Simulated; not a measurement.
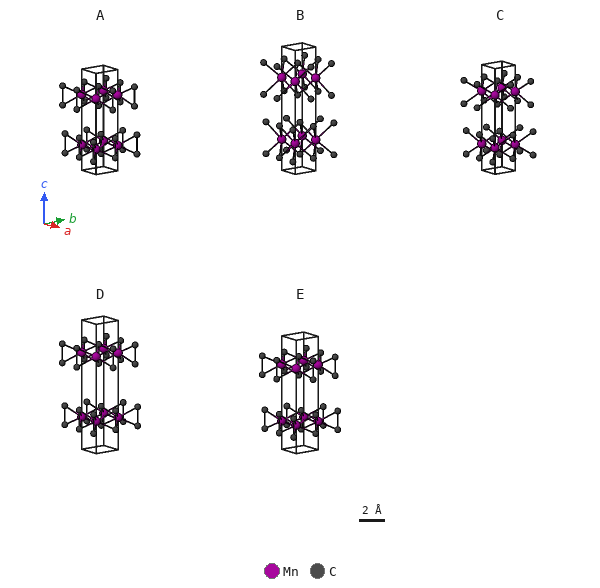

5 geometries from one relaxation of solid MnC₂ (a generated structure, set up in P6_3/mmc) (coarse preliminary run), in shuffled order. A ball-and-stick model of the cell of the calculation, seen slightly off an axis.

All numbers below come from DFT PBE, scalar-relativistic, plane waves, PAW. (plane-wave cutoff 420 eV; k-point mesh 6 × 6 × 2; occupations gaussian; smearing width 0.1 eV; collinear spin; cell and atoms relaxed; force threshold 0.04 eV/Å; at most 70 steps)

> Order the frames from highest to lowest energy.

B, C, A, E, D. They are steps 0, 3, 6, 8, 16, at +802 meV per atom, +224 meV per atom, +47.8 meV per atom, +14.3 meV per atom relative to the last. Over 14 accepted moves (16 points after the start) the energy falls by 802 meV per atom. The largest force component goes from 2.5 to 0.0013 eV/Å. The pressure goes from −32.23 to 0.01 GPa. The SCF was repeated twice at an unchanged geometry on a basis and grid sized afresh for the cell, which shifted the energy by 7.7 meV per atom at most. The largest moves relative to the cell, 0.59 Å, are those of C atoms. Mn stays in place. Cell: a = b 2.799 → 3.003 Å (+7.3 %), c 10.217 → 10.673 Å (+4.5 %). Volume +20.3 %. Some distances before and after: C–C 2.632 → 1.572 Å, C–Mn 2.084 → 1.904 Å. Among the angles between lasting bonds that change: C–Mn–C 84.4° → 104.1°, Mn–C–Mn 84.4° → 104.1°, C–Mn–C 134.4° → 125.8°. The space group stays P6_3/mmc (No. 194). The program noted that the starting moments weren't kept. The run may lie on a higher electronic state than the lowest, so the end point isn't shown to be the ground-state structure. Cost: 84 s on 1 thread of Intel(R) Xeon(R) 6975P-C (Granite Rapids), with other jobs on the host, peak memory 0.45 GiB.

Limits of the set-up: the k-point mesh is coarse for a cell with partly filled bands.
